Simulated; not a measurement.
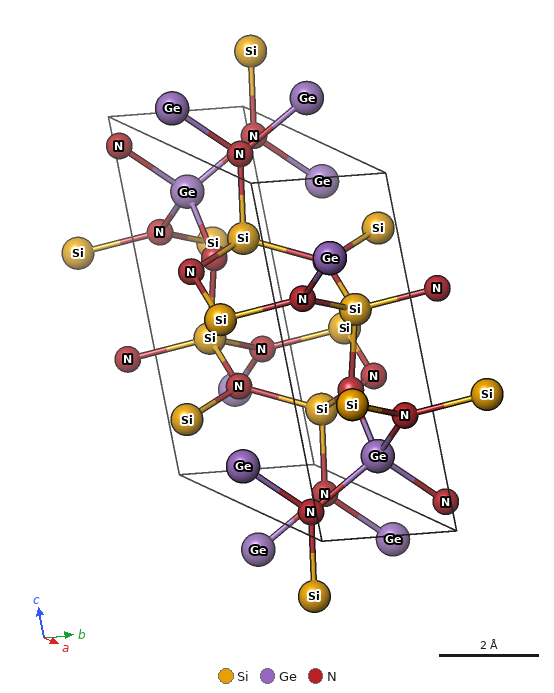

The figure gives a ball-and-stick picture of the atoms, viewed slightly off an axis. The conventional unit cell is drawn as a box. Bonds that leave the box are completed with the atoms at their other ends.

Si2GeN4, space group P2_1/m (No. 11), a = 7.73 Å, b = 2.96 Å, c = 7.76 Å, α = 90.00°, β = 119.70°, γ = 90.00°.

Level of theory and settings: unnamed code, DFT, r2SCAN, plane waves, PAW, a kinetic-energy cutoff of 500 eV, k-points about 0.27 Å⁻¹ apart, no spin polarisation.

> What does the calculation say: metal or gapped?

An insulator at this level, with a gap of 4.29 eV, indirect; the smallest direct gap is 4.41 eV.

> What value of the electronic dielectric constant results?

ε∞ averages 4.2.

Provenance: a structure type filled with these elements by a generator (whether the compound takes this form wasn't checked). Earlier steps of the study may have refined or changed the cell and positions. The program was used for an electronic-structure calculation on it.

The run behind this (14 atoms in its input) took 3.2 min of wall time on one NVIDIA H100 GPU, with 2 threads of AMD EPYC 7R13 (Zen 3). The host was shared with other jobs. The program was a development build.
